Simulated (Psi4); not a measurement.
**Run report: Al2H4Cl2O2, interaction calculation (part 1 of 2)**

The run: interaction calculation of Al2H4Cl2O2, SMILES [OH][AlH][Cl].[OH][AlH][Cl]. Method and program: SCAN/def2-SVPD, RKS (Psi4 1.11).

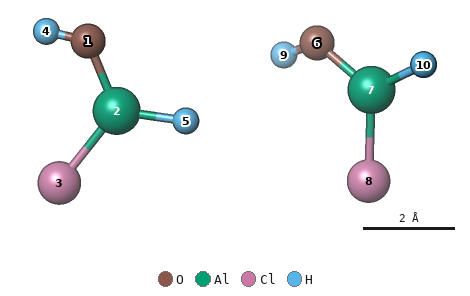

**Figure 1.** The structure (ball-and-stick view, seen on its broad side; atoms are numbered from 1 in the order of the input). Sticks mark near contacts. Bond lengths as drawn: Al–Cl 2.10 Å, Al–H 1.56 Å, Al–O 1.68 Å and H–O 0.96 Å.

## Input file (al2cl2h4o2.dat)
```
memory 1600 mb

molecule geom {
  0 1
  O     -1.120060     0.385640    -0.506120
  Al     0.421040     0.199640     0.145780
  Cl     1.104940    -1.710660     0.671080
  H     -1.729460    -0.334360    -0.661220
  H      1.323540     1.459740     0.350480
  --
  0 1
  O      1.950780     4.428280    -1.356420
  Al     3.121070     5.168700    -0.398940
  Cl     4.792520     4.074000     0.234150
  H      1.988190     3.517530    -1.644440
  H      2.943510     6.668400     0.005570
  symmetry c1
  no_reorient
  no_com
}

set basis def2-SVPD

e_tot, wfn = energy("scan", bsse_type='cp', return_wfn=True)
print_variables()
```

Run on 1 thread of Intel Xeon (Granite Rapids), 64 GiB of memory available, shared host.

Run as:
```bash
psi4 -i al2cl2h4o2.dat -o al2cl2h4o2.out -n 1
```

## Output
```
Psi4 1.11 release

  //>>>>>>>>>>>>>>>>>>>>>>>>>>>>>>>>>>>//
  //   ManyBody Setup: N-Body Levels 2 //
  //<<<<<<<<<<<<<<<<<<<<<<<<<<<<<<<<<<<//

    Model chemistry "(auto)" (§A):          3
        Number of 1-body computations:      2 (nocp: 0, cp: 2, vmfc_compute: 0)
        Number of 2-body computations:      1 (nocp: 0, cp: 1, vmfc_compute: 0)

    -----------------------------------------------------------------------
                               Psi4 1.11 release

    h
    h
    h

    -----------------------------------------------------------------------

    Memory:     1.5 GiB
    Threads:    1
                ecpint, einsums, f̶o̶r̶t̶e̶, gauxc, gcp, g̶d̶m̶a̶, geometric, g̶p̶u̶_̶d̶f̶c̶c̶,
                i̶n̶t̶e̶g̶r̶a̶t̶o̶r̶x̶x̶, i̶p̶i̶, libefp, m̶d̶i̶, m̶p̶2̶d̶, m̶r̶c̶c̶, ooo,
                o̶p̶e̶n̶f̶e̶r̶m̶i̶o̶n̶p̶s̶i̶4̶, pcmsolver, p̶s̶i̶4̶f̶o̶c̶k̶c̶i̶, p̶s̶i̶x̶a̶s̶,
                p̶y̶e̶i̶n̶s̶u̶m̶s̶, r̶e̶s̶p̶, s̶i̶m̶i̶n̶t̶, s̶n̶s̶m̶p̶2̶,
                v̶2̶r̶d̶m̶_̶c̶a̶s̶s̶c̶f̶

   => Loading Basis Set <=

    Name: DEF2-SVPD
    Role: ORBITAL
    Keyword: BASIS

         ---------------------------------------------------------
                                   SCF
                              RKS Reference
                        1 Threads,   1525 MiB Core
         ---------------------------------------------------------

  ==> Geometry <==

    Molecular point group: c1
    Full point group: C1

    Geometry (in Bohr), charge = 0, multiplicity = 1:

       Center              X                  Y                   Z               Mass
    ------------   -----------------  -----------------  -----------------  -----------------
      Gh(O)          -2.116606644080     0.728753983022    -0.956428186617    15.994914619570
      Gh(AL)          0.795650287863     0.377264923686     0.275484274569    26.981538530000
      Gh(CL)          2.088033985063    -3.232678893776     1.268157408272    34.968852682000
      Gh(H)          -3.268205744934    -0.631848827308    -1.249524708675     1.007825032230
      Gh(H)           2.501128116089     2.758508814376     0.662311212450     1.007825032230
         O            3.686439931021     8.368236406842    -2.563262311093    15.994914619570
         AL           5.897967518383     9.767427424654    -0.753887340490    26.981538530000
         CL           9.056550250779     7.698744235115     0.442479372276    34.968852682000
         H            3.757134585374     6.647168338082    -3.107541229748     1.007825032230
         H            5.562427747546    12.601449695003     0.010525774519     1.007825032230

  Running in c1 symmetry.

  Rotational constants: A =      0.05593  B =      0.00611  C =      0.00554 [cm^-1]
  Rotational constants: A =   1676.70546  B =    183.12498  C =    166.14657 [MHz]
  Nuclear repulsion =  129.301466976800924

  Charge       = 0
  Multiplicity = 1
  Electrons    = 40
  Nalpha       = 20
  Nbeta        = 20

  ==> Algorithm <==

  SCF Algorithm Type is DF.
  DIIS enabled.
  MOM disabled.
  Fractional occupation disabled.
  Guess Type is SAD.
  Energy threshold   = 1.00e-06
  Density threshold  = 1.00e-06
  Integral threshold = 1.00e-12

  ==> Primary Basis <==

  Basis Set: DEF2-SVPD
    Blend: DEF2-SVPD
    Number of shells: 76
    Number of basis functions: 180
    Number of Cartesian functions: 192
    Spherical Harmonics?: true
    Max angular momentum: 2

  ==> DFT Potential <==

   => LibXC <=

    Version 7.1.2

   => Composite Functional: SCAN <=

    Deriv               =              1
    GGA                 =           TRUE
    Meta                =           TRUE

    Exchange Hybrid     =          FALSE
    MP2 Hybrid          =          FALSE

   => Exchange Functionals <=

    1.0000   XC_MGGA_X_SCAN

   => Correlation Functionals <=

    1.0000   XC_MGGA_C_SCAN

   => LibXC Density Thresholds  <==

    XC_MGGA_C_SCAN:  1.00E-15
    XC_MGGA_X_SCAN:  1.00E-15

   => Molecular Quadrature <=

    Radial Scheme          =       TREUTLER
    Pruning Scheme         =           NONE
    Nuclear Scheme         =       TREUTLER

    Blocking Scheme        =         OCTREE
    BS radius alpha        =              1
    Pruning alpha          =              1
    Radial Points          =             75
    Spherical Points       =            302
    Total Points           =         217777
    Total Blocks           =           1696
    Max Points             =            256
    Max Functions          =            157
    Weights Tolerance      =       1.00E-15

   => Loading Basis Set <=

    Name: (DEF2-SVPD AUX)
    Role: JKFIT
    Keyword: DF_BASIS_SCF

  ==> Integral Setup <==

  DFHelper Memory: AOs need 0.169 GiB; user supplied 0.169 GiB.
  SCF_SUBTYPE=INCORE selected. In-core MEM_DF algorithm will be used.
  Using in-core AOs.

  ==> MemDFJK: Density-Fitted J/K Matrices <==

    J tasked:                   Yes
    K tasked:                    No
    wK tasked:                   No
    Memory [MiB]:               172
    Algorithm:                 Core
    Schwarz Cutoff:           1E-12
    Mask sparsity (%):      11.4691
    Fitting Condition:        1E-10

   => Auxiliary Basis Set <=

  Basis Set: (DEF2-SVPD AUX)
    Blend: DEF2-UNIVERSAL-JKFIT
    Number of shells: 226
    Number of basis functions: 738
    Number of Cartesian functions: 886
    Spherical Harmonics?: true
    Max angular momentum: 4

  Cached 33.4% of DFT collocation blocks in 0.629 [GiB].

  Minimum eigenvalue in the overlap matrix is 3.2306175408E-04.
  Reciprocal condition number of the overlap matrix is 4.7686914365E-05.
    Using symmetric orthogonalization.

  ==> Pre-Iterations <==

  SCF Guess: Superposition of Atomic Densities via on-the-fly atomic UHF (no occupation information).

   -------------------------
    Irrep   Nso     Nmo
   -------------------------
     A        180     180
   -------------------------
    Total     180     180
   -------------------------

  ==> Iterations <==

                           Total Energy        Delta E     RMS |[F,P]|

   @DF-RKS iter SAD:  -778.46963598310117   -7.78470e+02   0.00000e+00
   @DF-RKS iter   1:  -778.67245460672302   -2.02819e-01   4.49491e-03 ADIIS/DIIS
   @DF-RKS iter   2:  -777.21367773007285    1.45878e+00   1.02833e-02 ADIIS/DIIS
   @DF-RKS iter   3:  -778.91451199426331   -1.70083e+00   1.04260e-03 ADIIS/DIIS
   @DF-RKS iter   4:  -778.93214118477795   -1.76292e-02   4.90730e-04 ADIIS/DIIS
   @DF-RKS iter   5:  -778.93588330165858   -3.74212e-03   1.04376e-04 ADIIS/DIIS
   @DF-RKS iter   6:  -778.93609479052736   -2.11489e-04   3.60732e-05 DIIS
   @DF-RKS iter   7:  -778.93612044431472   -2.56538e-05   6.49081e-06 DIIS
   @DF-RKS iter   8:  -778.93612130834720   -8.64032e-07   9.26947e-07 DIIS
  Energy and wave function converged.

  ==> Post-Iterations <==

   Electrons on quadrature grid:
      Ntotal   =   39.9999972483 ; deviation = -2.752e-06

    Orbital Energies [Eh]
    ---------------------

    Doubly Occupied:

       1A   -101.230232     2A    -55.763748     3A    -18.980765
       4A     -9.396082     5A     -7.134851     6A     -7.131069
       7A     -7.130176     8A     -4.116506     9A     -2.656797
      10A     -2.652342    11A     -2.649125    12A     -0.946435
      13A     -0.777917    14A     -0.490409    15A     -0.394271
      16A     -0.337279    17A     -0.323716    18A     -0.317378
      19A     -0.306668    20A     -0.299445

    Virtual:

      21A     -0.047300    22A     -0.030455    23A      0.016256
      24A      0.032047    25A      0.048567    26A      0.061558
      27A      0.072957    28A      0.080192    29A      0.092184
      30A      0.099340    31A      0.102397    32A      0.105238
      33A      0.109839    34A      0.121073    35A      0.127202
      36A      0.127646    37A      0.135110    38A      0.140956
      39A      0.142425    40A      0.156850    41A      0.162267
      42A      0.172900    43A      0.180026    44A      0.190669
      45A      0.195244    46A      0.199755    47A      0.204133
      48A      0.206823    49A      0.233904    50A      0.243098
      51A      0.247659    52A      0.251221    53A      0.261914
      54A      0.264992    55A      0.275208    56A      0.279878
      57A      0.287080    58A      0.301942    59A      0.306666
      60A      0.316521    61A      0.323693    62A      0.332537
      63A      0.346799    64A      0.361507    65A      0.369443
      66A      0.378475    67A      0.383895    68A      0.399353
      69A      0.404350    70A      0.416384    71A      0.431757
      72A      0.435659    73A      0.446512    74A      0.460484
      75A      0.467915    76A      0.476112    77A      0.477416
      78A      0.494783    79A      0.499579    80A      0.508345
      81A      0.515662    82A      0.522801    83A      0.531721
      84A      0.551703    85A      0.558978    86A      0.567536
      87A      0.577413    88A      0.585564    89A      0.628654
      90A      0.635035    91A      0.648258    92A      0.676852
      93A      0.697699    94A      0.701937    95A      0.710450
      96A      0.725685    97A      0.743236    98A      0.758180
      99A      0.770816   100A      0.799084   101A      0.821869
     102A      0.846531   103A      0.851983   104A      0.862402
     105A      0.881159   106A      0.894920   107A      0.926908
     108A      0.934975   109A      0.953657   110A      0.984724
     111A      0.992072   112A      0.995975   113A      1.019798
     114A      1.037029   115A      1.076688   116A      1.092463
     117A      1.115777   118A      1.136269   119A      1.191584
     120A      1.208295   121A      1.265651   122A      1.287394
     123A      1.297367   124A      1.339525   125A      1.385575
     126A      1.425869   127A      1.439072   128A      1.474660
     129A      1.488256   130A      1.569585   131A      1.727096
     132A      1.734677   133A      1.741022   134A      1.789208
     135A      1.833340   136A      1.836437   137A      2.055866
     138A      2.083748   139A      2.155287   140A      2.298188
     141A      2.328241   142A      2.375945   143A      2.398272
     144A      2.463747   145A      2.468683   146A      2.502957
     147A      2.515328   148A      2.529849   149A      2.559066
     150A      2.609489   151A      2.639259   152A      2.657194
     153A      2.763534   154A      2.799898   155A      2.839215
     156A      2.915372   157A      2.943185   158A      3.054621
     159A      3.214190   160A      3.322443   161A      3.963390
     162A      4.008845   163A      4.435755   164A      4.524048
     165A      4.625211   166A      4.854780   167A      5.319789
     168A      5.581585   169A      5.994749   170A      6.964113
     171A      8.022001   172A     11.246795   173A     11.754986
     174A     12.017719   175A     24.639466   176A     24.707791
     177A     24.895176   178A     34.986342   179A     88.701693
     180A    156.431734

    Final Occupation by Irrep:
              A
    DOCC [    20 ]
    NA   [    20 ]
    NB   [    20 ]

  @DF-RKS Final Energy:  -778.93612130834720

   => Energetics <=

    Nuclear Repulsion Energy =            129.3014669768009242
    One-Electron Energy =               -1334.5867820771645711
    Two-Electron Energy =                 482.6602734189613102
    DFT Exchange-Correlation Energy =     -56.3110796269447604
    Empirical Dispersion Energy =           0.0000000000000000
    VV10 Nonlocal Energy =                  0.0000000000000000
    Total Energy =                       -778.9361213083471966

Computation Completed

Properties will be evaluated at   0.000000,   0.000000,   0.000000 [a0]

Properties computed using the SCF density matrix

 Multipole Moments:

 ------------------------------------------------------------------------------------
     Multipole            Electronic (a.u.)      Nuclear  (a.u.)        Total (a.u.)
 ------------------------------------------------------------------------------------

 L = 1.  Multiply by 2.5417464519 to convert [e a0] to [Debye]
 Dipole X            :       -269.6306033          269.4460138           -0.1845896
 Dipole Y            :       -344.2178645          344.0497178           -0.1681467
 Dipole Z            :         25.7158616          -25.8815000           -0.1656384
 Magnitude           :                                                    0.2996376

 ------------------------------------------------------------------------------------

	total time  =         16 seconds =       0.27 minutes

    Psi4 run time: 0:00:16.59

    -----------------------------------------------------------------------
                               Psi4 1.11 release

    h
    h
    h

    -----------------------------------------------------------------------
```

Timing: the Psi4 run behind this (10 atoms in its input) took 54 s on one thread of Intel Xeon 6975P-C (Granite Rapids). The machine was shared, so the time is rough.
